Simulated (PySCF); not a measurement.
C$_{4}$H$_{9}$BF$_{2}$S

```xyz
17

C     2.8407    0.5139    0.2211
C     1.4707    0.1400   -0.3108
S     0.3378   -0.2103    1.0893
C    -1.2839   -0.3741    0.1660
C    -2.1801   -1.3722    0.8784
B    -1.6155    1.1539    0.2906
F    -1.1495    2.0544   -0.5655
F    -2.2937    1.6669    1.3007
H     2.7763    1.4083    0.8356
H     3.2481   -0.2918    0.8271
H     3.5176    0.7066   -0.6083
H     1.0398    0.9565   -0.8885
H     1.5184   -0.7622   -0.9222
H    -1.0189   -0.7286   -0.8300
H    -1.6828   -2.3353    0.9706
H    -3.1006   -1.5021    0.3128
H    -2.4315   -1.0119    1.8726
```

Geometry: GFN2-xTB.

The calculation used CAM-B3LYP/def2-SVPD, SCF density, gas phase (PySCF 2.14.0).

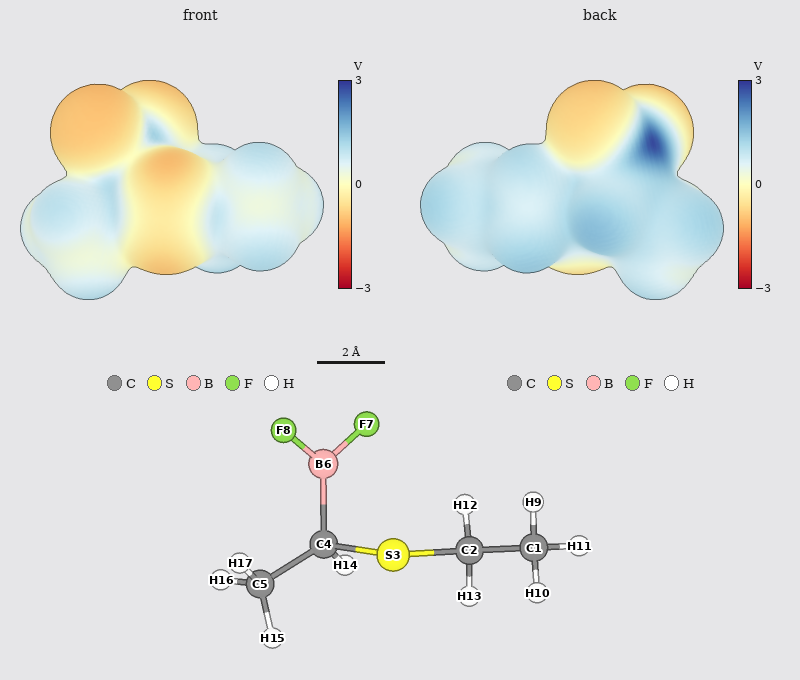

Figure 1. The electrostatic potential painted on the density surface at 0.004 e/bohr³, seen from the front and from behind; the colour scale runs from red (negative) to blue (positive). The bare structure is drawn below in the same view.

Question: Describe the electrostatic potential map.

Answer: The most negative region (about −1.0 V, or −23 kcal/mol for a unit charge) lies over S3, F7 and F8, the most positive (about +2.5 V, or +58 kcal/mol for a unit charge) over B6.

Question: What dipole moment does the calculation give?

Answer: Its dipole moment is 2.62 D.

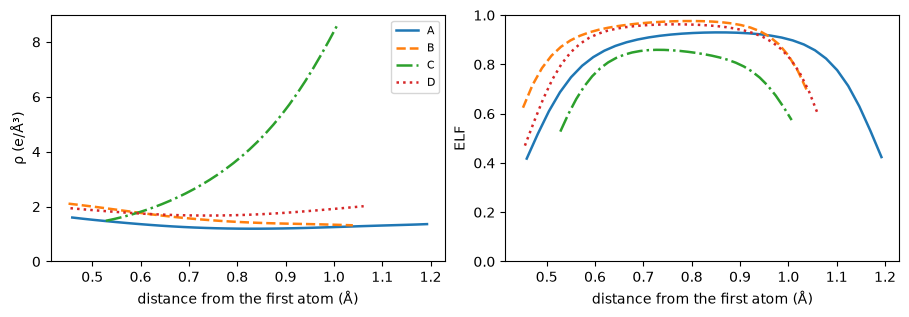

Figure 2. Electron density and ELF along straight lines between neighbouring atoms. The curves leave out the atomic cores.

Question: Which curve belongs to which contact (B–F, C–B, C–C and C–S)? The first atom named is at distance zero.

Answer: Curve A: C–S (1.83 Å): the density is about 1.2 e/Å³ at the midpoint; the ELF peaks at about 0.95 between the atoms, as expected for a shared electron pair. Curve B: C–B (1.57 Å): the density is about 1.5 e/Å³ at the midpoint; the ELF peaks at about 1 between the atoms (a shared electron pair). Curve C: B–F (1.32 Å): ρ is about 2.2 e/Å³ halfway; the ELF peaks at about 0.85 between the atoms; a shared but strongly polarised pair. Curve D: C–C (1.52 Å): ρ at the midpoint is about 1.7 e/Å³; the ELF peaks at about 0.95 between the atoms, as expected for a shared electron pair.

Timing: the TDDFT CAM-B3LYP/def2-SVPD run behind this (17 atoms in its input) needed 76 s on one thread of Arm Neoverse V1, with a peak memory of 1.1 GiB. The host was shared with other jobs, which can slow a run.
